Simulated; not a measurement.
**Molecular dynamics of CH7AlO (part 1 of 3)**

The run: molecular dynamics of CH7AlO. Method and program: RKS PBE0-D4/6-31G*.

It belongs to a series of runs on one base structure; here: dynamics from the highest image of the converged band. Figures and captions count atoms from 1; the log counts them from 0 in places.

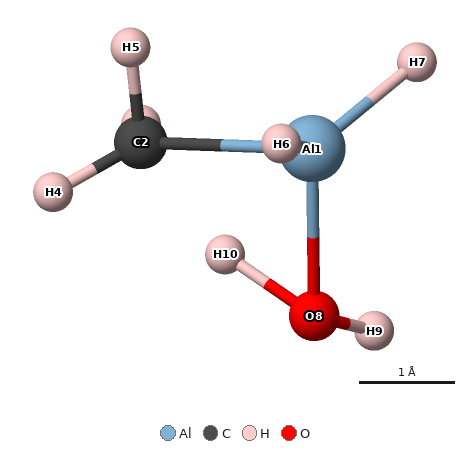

*The starting structure (ball-and-stick view, seen at a tilt; atoms are numbered from 1 in the order of the input). Sticks mark near contacts.*

Bond lengths as drawn: Al–C 2.14 Å, Al–H 1.59 to 1.60 Å, Al–O 1.89 Å, C–H 1.10 to 1.11 Å and H–O 0.97 to 1.21 Å.

## Input
```yaml
crystal:
  periodic: [false, false, false]
  atoms:
    - { symbol: Al, position_ang: [0.024793, -0.246658, 0.079897] }
    - { symbol: C, position_ang: [-0.040716, -0.167669, 2.215022] }
    - { symbol: H, position_ang: [-0.981029, -0.240206, 2.772447] }
    - { symbol: H, position_ang: [0.788943, -0.460148, 2.868137] }
    - { symbol: H, position_ang: [0.109145, 0.916226, 2.054993] }
    - { symbol: H, position_ang: [1.447285, 0.217028, -0.453242] }
    - { symbol: H, position_ang: [-1.360527, 0.285774, -0.506006] }
    - { symbol: O, position_ang: [-0.065118, -2.102752, 0.448785] }
    - { symbol: H, position_ang: [-0.923637, -2.520459, 0.285851] }
    - { symbol: H, position_ang: [-0.110038, -1.428436, 1.449515] }
basis:
  gaussian: { orbitals: "6-31G*" }
hamiltonian:
  xc: pbe0
  dispersion: d4
md:
  timestep: 0.5
  n_steps: 200
  ensemble: nve
  temperature: 300.0
  initial_velocities: maxwell_boltzmann
  seed: 10496
```

Machine: 1 thread of Intel Xeon @ 2.90GHz (Ice Lake), 32 GiB of memory available, shared host.

Launched with:
```bash
dft run input.yaml --threads 1 --pin off --max-ram 2048MiB --backend cpu --events-out ev --progress --plain --runs-dir out
```

## The program's output
```
Engine: dft, x86_64-unknown-linux-gnu
Functional definition: PBE0
  parameter a = 0.25
  parameter kappa = 0.804
  parameter beta = 0.06672455060314922
  exchange = (1 - a)*pbe_x(kappa = kappa, mu = beta*pi^2/3) + a*exact_x
  correlation = pbe_c(beta = beta)
708 factors; integrals over basis functions are off by at most 5.3e-4 eV
mean field evaluation 1: about -9781.7432 eV, gradient 5.2e1 eV
mean field evaluation 2: about -9778.5896 eV, gradient 6.6e1 eV
mean field evaluation 4: about -9787.1163 eV, gradient 2.4e0 eV
mean field evaluation 8: about -9787.1414 eV, gradient 5.0e-2 eV
mean field -9787.14141742 eV, -359.6708131275 hartree, gradient 4.8e-5 eV, S^2 0.000000; 0 other end points of the search recorded, 0 dependent functions left out
the calculation of the forces begins
reference -9787.14144891 eV, -359.6708142846 hartree; 17, 17 occupied and 46, 46 virtual orbitals, 708 factors
md step     0: t =     0.00 fs  T =   300.0 K  F+E_penalty+E_count = -9787.25936784 eV  E_kin = 0.310224 eV  conserved = -9786.94914384 eV  (23 SCF iters)
these checks for a lower state are left out or cut short: starts, cluster_reference, orbital_swaps, neighbouring_geometries, increment
708 factors; integrals over basis functions are off by at most 5.2e-4 eV
mean field evaluation 16: about -9787.1251 eV, gradient 1.6e-3 eV
mean field -9787.13678809 eV, -359.6706430027 hartree, gradient 7.9e-5 eV, S^2 0.000000; 0 other end points of the search recorded, 0 dependent functions left out
the calculation of the forces begins
reference -9787.13681959 eV, -359.6706441602 hartree; 17, 17 occupied and 46, 46 virtual orbitals, 708 factors
md step     1: t =     0.50 fs  T =   295.5 K  F+E_penalty+E_count = -9787.25465157 eV  E_kin = 0.305615 eV  conserved = -9786.94903706 eV  (24 SCF iters)
[... from here on the SCF iterations and repeated set-up lines of each step are left out, up to the last step ...]
md step     2: t =     1.00 fs  T =   283.8 K  F+E_penalty+E_count = -9787.24232206 eV  E_kin = 0.293513 eV  conserved = -9786.94880954 eV  (24 SCF iters)
md step     3: t =     1.50 fs  T =   268.2 K  F+E_penalty+E_count = -9787.22588284 eV  E_kin = 0.277326 eV  conserved = -9786.94855653 eV  (22 SCF iters)
md step     4: t =     2.00 fs  T =   252.3 K  F+E_penalty+E_count = -9787.20928968 eV  E_kin = 0.260927 eV  conserved = -9786.94836276 eV  (22 SCF iters)
md step     5: t =     2.50 fs  T =   239.2 K  F+E_penalty+E_count = -9787.19560020 eV  E_kin = 0.247319 eV  conserved = -9786.94828139 eV  (22 SCF iters)
md step     6: t =     3.00 fs  T =   229.9 K  F+E_penalty+E_count = -9787.18611101 eV  E_kin = 0.237784 eV  conserved = -9786.94832689 eV  (22 SCF iters)
md step     7: t =     3.50 fs  T =   224.0 K  F+E_penalty+E_count = -9787.18012317 eV  E_kin = 0.231649 eV  conserved = -9786.94847372 eV  (22 SCF iters)
md step     8: t =     4.00 fs  T =   219.2 K  F+E_penalty+E_count = -9787.17536395 eV  E_kin = 0.226705 eV  conserved = -9786.94865901 eV  (23 SCF iters)
md step     9: t =     4.50 fs  T =   212.9 K  F+E_penalty+E_count = -9787.16899706 eV  E_kin = 0.220200 eV  conserved = -9786.94879739 eV  (25 SCF iters)
md step    10: t =     5.00 fs  T =   203.2 K  F+E_penalty+E_count = -9787.15896484 eV  E_kin = 0.210152 eV  conserved = -9786.94881257 eV  (25 SCF iters)
md step    11: t =     5.50 fs  T =   190.0 K  F+E_penalty+E_count = -9787.14514104 eV  E_kin = 0.196458 eV  conserved = -9786.94868294 eV  (25 SCF iters)
md step    12: t =     6.00 fs  T =   175.2 K  F+E_penalty+E_count = -9787.12960909 eV  E_kin = 0.181138 eV  conserved = -9786.94847105 eV  (23 SCF iters)
md step    13: t =     6.50 fs  T =   161.9 K  F+E_penalty+E_count = -9787.11567198 eV  E_kin = 0.167375 eV  conserved = -9786.94829696 eV  (23 SCF iters)
md step    14: t =     7.00 fs  T =   152.6 K  F+E_penalty+E_count = -9787.10603231 eV  E_kin = 0.157776 eV  conserved = -9786.94825674 eV  (23 SCF iters)
md step    15: t =     7.50 fs  T =   147.9 K  F+E_penalty+E_count = -9787.10134441 eV  E_kin = 0.152990 eV  conserved = -9786.94835409 eV  (23 SCF iters)
md step    16: t =     8.00 fs  T =   146.6 K  F+E_penalty+E_count = -9787.10014025 eV  E_kin = 0.151631 eV  conserved = -9786.94850926 eV  (23 SCF iters)
md step    17: t =     8.50 fs  T =   146.4 K  F+E_penalty+E_count = -9787.10001061 eV  E_kin = 0.151380 eV  conserved = -9786.94863029 eV  (24 SCF iters)
md step    18: t =     9.00 fs  T =   145.4 K  F+E_penalty+E_count = -9787.09901547 eV  E_kin = 0.150344 eV  conserved = -9786.94867141 eV  (24 SCF iters)
md step    19: t =     9.50 fs  T =   142.9 K  F+E_penalty+E_count = -9787.09643388 eV  E_kin = 0.147793 eV  conserved = -9786.94864062 eV  (25 SCF iters)
md step    20: t =    10.00 fs  T =   139.4 K  F+E_penalty+E_count = -9787.09269814 eV  E_kin = 0.144126 eV  conserved = -9786.94857229 eV  (24 SCF iters)
md step    21: t =    10.50 fs  T =   135.7 K  F+E_penalty+E_count = -9787.08887493 eV  E_kin = 0.140372 eV  conserved = -9786.94850327 eV  (24 SCF iters)
md step    22: t =    11.00 fs  T =   133.1 K  F+E_penalty+E_count = -9787.08607344 eV  E_kin = 0.137612 eV  conserved = -9786.94846165 eV  (24 SCF iters)
md step    23: t =    11.50 fs  T =   132.0 K  F+E_penalty+E_count = -9787.08498088 eV  E_kin = 0.136517 eV  conserved = -9786.94846340 eV  (25 SCF iters)
md step    24: t =    12.00 fs  T =   132.6 K  F+E_penalty+E_count = -9787.08560233 eV  E_kin = 0.137093 eV  conserved = -9786.94850884 eV  (24 SCF iters)
md step    25: t =    12.50 fs  T =   134.1 K  F+E_penalty+E_count = -9787.08727028 eV  E_kin = 0.138693 eV  conserved = -9786.94857712 eV  (24 SCF iters)
md step    26: t =    13.00 fs  T =   135.7 K  F+E_penalty+E_count = -9787.08899763 eV  E_kin = 0.140372 eV  conserved = -9786.94862520 eV  (24 SCF iters)
md step    27: t =    13.50 fs  T =   136.9 K  F+E_penalty+E_count = -9787.09016117 eV  E_kin = 0.141560 eV  conserved = -9786.94860155 eV  (24 SCF iters)
md step    28: t =    14.00 fs  T =   138.1 K  F+E_penalty+E_count = -9787.09127285 eV  E_kin = 0.142792 eV  conserved = -9786.94848036 eV  (24 SCF iters)
md step    29: t =    14.50 fs  T =   141.2 K  F+E_penalty+E_count = -9787.09431918 eV  E_kin = 0.146021 eV  conserved = -9786.94829866 eV  (24 SCF iters)
md step    30: t =    15.00 fs  T =   148.9 K  F+E_penalty+E_count = -9787.10213776 eV  E_kin = 0.153979 eV  conserved = -9786.94815859 eV  (24 SCF iters)
md step    31: t =    15.50 fs  T =   163.1 K  F+E_penalty+E_count = -9787.11685104 eV  E_kin = 0.168684 eV  conserved = -9786.94816702 eV  (24 SCF iters)
md step    32: t =    16.00 fs  T =   183.7 K  F+E_penalty+E_count = -9787.13828230 eV  E_kin = 0.189935 eV  conserved = -9786.94834706 eV  (24 SCF iters)
md step    33: t =    16.50 fs  T =   207.9 K  F+E_penalty+E_count = -9787.16363571 eV  E_kin = 0.215029 eV  conserved = -9786.94860685 eV  (24 SCF iters)
md step    34: t =    17.00 fs  T =   232.2 K  F+E_penalty+E_count = -9787.18887787 eV  E_kin = 0.240075 eV  conserved = -9786.94880329 eV  (24 SCF iters)
md step    35: t =    17.50 fs  T =   253.4 K  F+E_penalty+E_count = -9787.21090038 eV  E_kin = 0.262062 eV  conserved = -9786.94883879 eV  (24 SCF iters)
md step    36: t =    18.00 fs  T =   271.1 K  F+E_penalty+E_count = -9787.22903288 eV  E_kin = 0.280322 eV  conserved = -9786.94871100 eV  (24 SCF iters)
md step    37: t =    18.50 fs  T =   286.9 K  F+E_penalty+E_count = -9787.24513176 eV  E_kin = 0.296636 eV  conserved = -9786.94849550 eV  (24 SCF iters)
md step    38: t =    19.00 fs  T =   303.8 K  F+E_penalty+E_count = -9787.26245641 eV  E_kin = 0.314160 eV  conserved = -9786.94829615 eV  (24 SCF iters)
md step    39: t =    19.50 fs  T =   324.8 K  F+E_penalty+E_count = -9787.28407019 eV  E_kin = 0.335871 eV  conserved = -9786.94819919 eV  (24 SCF iters)
md step    40: t =    20.00 fs  T =   351.3 K  F+E_penalty+E_count = -9787.31148553 eV  E_kin = 0.363239 eV  conserved = -9786.94824651 eV  (24 SCF iters)
md step    41: t =    20.50 fs  T =   382.5 K  F+E_penalty+E_count = -9787.34399473 eV  E_kin = 0.395567 eV  conserved = -9786.94842800 eV  (24 SCF iters)
md step    42: t =    21.00 fs  T =   416.0 K  F+E_penalty+E_count = -9787.37882520 eV  E_kin = 0.430137 eV  conserved = -9786.94868789 eV  (24 SCF iters, 3 dispersion substeps)
md step    43: t =    21.50 fs  T =   447.8 K  F+E_penalty+E_count = -9787.41202496 eV  E_kin = 0.463085 eV  conserved = -9786.94894018 eV  (24 SCF iters, 3 dispersion substeps)
md step    44: t =    22.00 fs  T =   474.6 K  F+E_penalty+E_count = -9787.43982552 eV  E_kin = 0.490734 eV  conserved = -9786.94909158 eV  (24 SCF iters, 3 dispersion substeps)
md step    45: t =    22.50 fs  T =   494.2 K  F+E_penalty+E_count = -9787.46009549 eV  E_kin = 0.511021 eV  conserved = -9786.94907464 eV  (24 SCF iters, 3 dispersion substeps)
md step    46: t =    23.00 fs  T =   507.2 K  F+E_penalty+E_count = -9787.47334971 eV  E_kin = 0.524463 eV  conserved = -9786.94888662 eV  (24 SCF iters, 3 dispersion substeps)
md step    47: t =    23.50 fs  T =   516.5 K  F+E_penalty+E_count = -9787.48273100 eV  E_kin = 0.534121 eV  conserved = -9786.94860952 eV  (24 SCF iters, 3 dispersion substeps)
md step    48: t =    24.00 fs  T =   526.4 K  F+E_penalty+E_count = -9787.49270302 eV  E_kin = 0.544323 eV  conserved = -9786.94837953 eV  (24 SCF iters, 3 dispersion substeps)
md step    49: t =    24.50 fs  T =   540.2 K  F+E_penalty+E_count = -9787.50695896 eV  E_kin = 0.558652 eV  conserved = -9786.94830701 eV  (23 SCF iters, 3 dispersion substeps)
md step    50: t =    25.00 fs  T =   559.3 K  F+E_penalty+E_count = -9787.52673972 eV  E_kin = 0.578331 eV  conserved = -9786.94840823 eV  (24 SCF iters, 3 dispersion substeps)
md step    51: t =    25.50 fs  T =   582.1 K  F+E_penalty+E_count = -9787.55056958 eV  E_kin = 0.601962 eV  conserved = -9786.94860803 eV  (26 SCF iters, 3 dispersion substeps)
md step    52: t =    26.00 fs  T =   605.9 K  F+E_penalty+E_count = -9787.57538090 eV  E_kin = 0.626578 eV  conserved = -9786.94880265 eV  (25 SCF iters, 3 dispersion substeps)
md step    53: t =    26.50 fs  T =   627.8 K  F+E_penalty+E_count = -9787.59811249 eV  E_kin = 0.649193 eV  conserved = -9786.94891947 eV  (26 SCF iters, 3 dispersion substeps)
md step    54: t =    27.00 fs  T =   645.9 K  F+E_penalty+E_count = -9787.61687540 eV  E_kin = 0.667940 eV  conserved = -9786.94893548 eV  (26 SCF iters, 3 dispersion substeps)
md step    55: t =    27.50 fs  T =   660.0 K  F+E_penalty+E_count = -9787.63135856 eV  E_kin = 0.682493 eV  conserved = -9786.94886561 eV  (26 SCF iters, 3 dispersion substeps)
md step    56: t =    28.00 fs  T =   671.0 K  F+E_penalty+E_count = -9787.64260776 eV  E_kin = 0.693860 eV  conserved = -9786.94874761 eV  (26 SCF iters, 3 dispersion substeps)
md step    57: t =    28.50 fs  T =   680.6 K  F+E_penalty+E_count = -9787.65242250 eV  E_kin = 0.703793 eV  conserved = -9786.94862962 eV  (24 SCF iters, 3 dispersion substeps)
md step    58: t =    29.00 fs  T =   690.5 K  F+E_penalty+E_count = -9787.66257868 eV  E_kin = 0.714018 eV  conserved = -9786.94856020 eV  (24 SCF iters, 3 dispersion substeps)
md step    59: t =    29.50 fs  T =   701.6 K  F+E_penalty+E_count = -9787.67406304 eV  E_kin = 0.725489 eV  conserved = -9786.94857430 eV  (24 SCF iters, 3 dispersion substeps)
md step    60: t =    30.00 fs  T =   713.6 K  F+E_penalty+E_count = -9787.68654667 eV  E_kin = 0.737870 eV  conserved = -9786.94867704 eV  (24 SCF iters, 3 dispersion substeps)
md step    61: t =    30.50 fs  T =   724.8 K  F+E_penalty+E_count = -9787.69834385 eV  E_kin = 0.749512 eV  conserved = -9786.94883230 eV  (24 SCF iters, 3 dispersion substeps)
md step    62: t =    31.00 fs  T =   733.0 K  F+E_penalty+E_count = -9787.70700290 eV  E_kin = 0.758032 eV  conserved = -9786.94897086 eV  (24 SCF iters, 3 dispersion substeps)
md step    63: t =    31.50 fs  T =   736.3 K  F+E_penalty+E_count = -9787.71038002 eV  E_kin = 0.761357 eV  conserved = -9786.94902303 eV  (24 SCF iters, 3 dispersion substeps)
md step    64: t =    32.00 fs  T =   733.7 K  F+E_penalty+E_count = -9787.70767293 eV  E_kin = 0.758706 eV  conserved = -9786.94896727 eV  (24 SCF iters, 3 dispersion substeps)
md step    65: t =    32.50 fs  T =   726.1 K  F+E_penalty+E_count = -9787.69972373 eV  E_kin = 0.750874 eV  conserved = -9786.94884971 eV  (24 SCF iters, 3 dispersion substeps)
md step    66: t =    33.00 fs  T =   715.2 K  F+E_penalty+E_count = -9787.68831206 eV  E_kin = 0.739560 eV  conserved = -9786.94875252 eV  (23 SCF iters, 3 dispersion substeps)
md step    67: t =    33.50 fs  T =   702.3 K  F+E_penalty+E_count = -9787.67494155 eV  E_kin = 0.726216 eV  conserved = -9786.94872598 eV  (23 SCF iters, 3 dispersion substeps)
md step    68: t =    34.00 fs  T =   687.9 K  F+E_penalty+E_count = -9787.66008324 eV  E_kin = 0.711328 eV  conserved = -9786.94875553 eV  (24 SCF iters, 3 dispersion substeps)
md step    69: t =    34.50 fs  T =   671.7 K  F+E_penalty+E_count = -9787.64337049 eV  E_kin = 0.694582 eV  conserved = -9786.94878843 eV  (24 SCF iters, 3 dispersion substeps)
md step    70: t =    35.00 fs  T =   653.3 K  F+E_penalty+E_count = -9787.62437790 eV  E_kin = 0.675596 eV  conserved = -9786.94878205 eV  (24 SCF iters, 3 dispersion substeps)
md step    71: t =    35.50 fs  T =   633.0 K  F+E_penalty+E_count = -9787.60327794 eV  E_kin = 0.654551 eV  conserved = -9786.94872713 eV  (23 SCF iters, 3 dispersion substeps)
md step    72: t =    36.00 fs  T =   611.5 K  F+E_penalty+E_count = -9787.58100479 eV  E_kin = 0.632363 eV  conserved = -9786.94864134 eV  (24 SCF iters, 3 dispersion substeps)
md step    73: t =    36.50 fs  T =   590.3 K  F+E_penalty+E_count = -9787.55898422 eV  E_kin = 0.610428 eV  conserved = -9786.94855610 eV  (24 SCF iters, 3 dispersion substeps)
md step    74: t =    37.00 fs  T =   570.7 K  F+E_penalty+E_count = -9787.53863510 eV  E_kin = 0.590131 eV  conserved = -9786.94850414 eV  (24 SCF iters, 3 dispersion substeps)
md step    75: t =    37.50 fs  T =   553.5 K  F+E_penalty+E_count = -9787.52084285 eV  E_kin = 0.572334 eV  conserved = -9786.94850871 eV  (24 SCF iters, 3 dispersion substeps)
md step    76: t =    38.00 fs  T =   538.7 K  F+E_penalty+E_count = -9787.50559048 eV  E_kin = 0.557018 eV  conserved = -9786.94857232 eV  (24 SCF iters, 3 dispersion substeps)
md step    77: t =    38.50 fs  T =   525.3 K  F+E_penalty+E_count = -9787.49192393 eV  E_kin = 0.543254 eV  conserved = -9786.94867037 eV  (24 SCF iters, 3 dispersion substeps)
md step    78: t =    39.00 fs  T =   512.1 K  F+E_penalty+E_count = -9787.47834629 eV  E_kin = 0.529592 eV  conserved = -9786.94875478 eV  (24 SCF iters, 3 dispersion substeps)
md step    79: t =    39.50 fs  T =   497.8 K  F+E_penalty+E_count = -9787.46357037 eV  E_kin = 0.514798 eV  conserved = -9786.94877187 eV  (24 SCF iters, 3 dispersion substeps)
md step    80: t =    40.00 fs  T =   482.2 K  F+E_penalty+E_count = -9787.44733947 eV  E_kin = 0.498647 eV  conserved = -9786.94869267 eV  (23 SCF iters, 3 dispersion substeps)
md step    81: t =    40.50 fs  T =   466.4 K  F+E_penalty+E_count = -9787.43085145 eV  E_kin = 0.482311 eV  conserved = -9786.94854054 eV  (24 SCF iters, 3 dispersion substeps)
md step    82: t =    41.00 fs  T =   452.6 K  F+E_penalty+E_count = -9787.41637698 eV  E_kin = 0.467984 eV  conserved = -9786.94839289 eV  (24 SCF iters, 3 dispersion substeps)
md step    83: t =    41.50 fs  T =   442.7 K  F+E_penalty+E_count = -9787.40608533 eV  E_kin = 0.457747 eV  conserved = -9786.94833798 eV  (24 SCF iters, 3 dispersion substeps)
md step    84: t =    42.00 fs  T =   437.4 K  F+E_penalty+E_count = -9787.40072835 eV  E_kin = 0.452315 eV  conserved = -9786.94841381 eV  (23 SCF iters, 3 dispersion substeps)
md step    85: t =    42.50 fs  T =   435.7 K  F+E_penalty+E_count = -9787.39908471 eV  E_kin = 0.450504 eV  conserved = -9786.94858116 eV  (23 SCF iters, 3 dispersion substeps)
md step    86: t =    43.00 fs  T =   435.0 K  F+E_penalty+E_count = -9787.39854910 eV  E_kin = 0.449792 eV  conserved = -9786.94875754 eV  (23 SCF iters, 3 dispersion substeps)
md step    87: t =    43.50 fs  T =   432.8 K  F+E_penalty+E_count = -9787.39639324 eV  E_kin = 0.447524 eV  conserved = -9786.94886931 eV  (24 SCF iters, 3 dispersion substeps)
md step    88: t =    44.00 fs  T =   427.5 K  F+E_penalty+E_count = -9787.39091326 eV  E_kin = 0.442032 eV  conserved = -9786.94888145 eV  (24 SCF iters, 3 dispersion substeps)
md step    89: t =    44.50 fs  T =   418.9 K  F+E_penalty+E_count = -9787.38200751 eV  E_kin = 0.433213 eV  conserved = -9786.94879454 eV  (24 SCF iters, 3 dispersion substeps)
```

The PBE0-D4/6-31G* dynamics run behind this (10 atoms in its input) took 6 min of wall time on one thread of Intel Xeon Platinum 8375C (Ice Lake). The machine was shared, so the time is rough. The program was a development build.
